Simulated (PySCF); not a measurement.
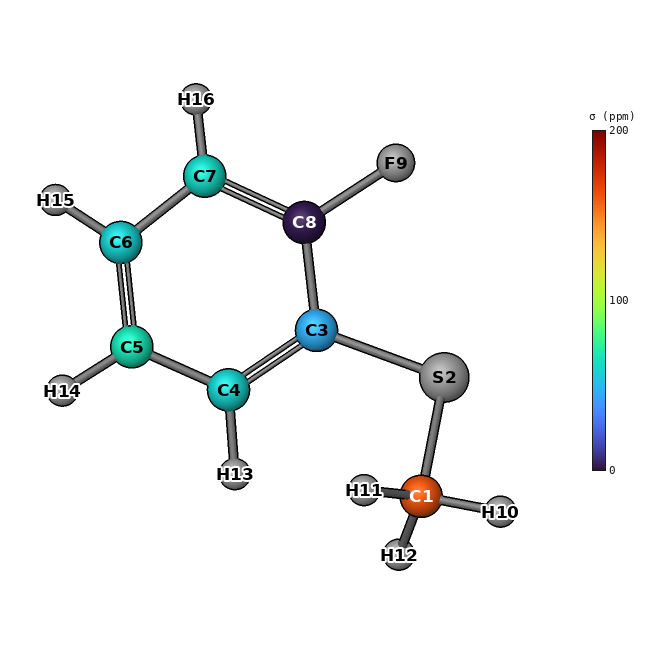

Atoms are coloured by their isotropic NMR shieldings (C only, the others grey). Geometry: a frame of a GFN2-xTB molecular-dynamics simulation, not a minimum. Method: GIAO PBE0/pcSseg-1 NMR shielding, non-relativistic, gas phase (PySCF 2.14.0).

List the isotropic NMR shieldings of the C atoms.

```json
{"atom": "C1", "σ (ppm)": "161.7"}
{"atom": "C3", "σ (ppm)": "46.8"}
{"atom": "C4", "σ (ppm)": "58.7"}
{"atom": "C5", "σ (ppm)": "67.1"}
{"atom": "C6", "σ (ppm)": "58.5"}
{"atom": "C7", "σ (ppm)": "61.5"}
{"atom": "C8", "σ (ppm)": "2.8"}
```

The PBE0/pcSseg-1 NMR shielding run behind this (16 atoms in its input) took 40 s (wall time) on one thread (processor not recorded).
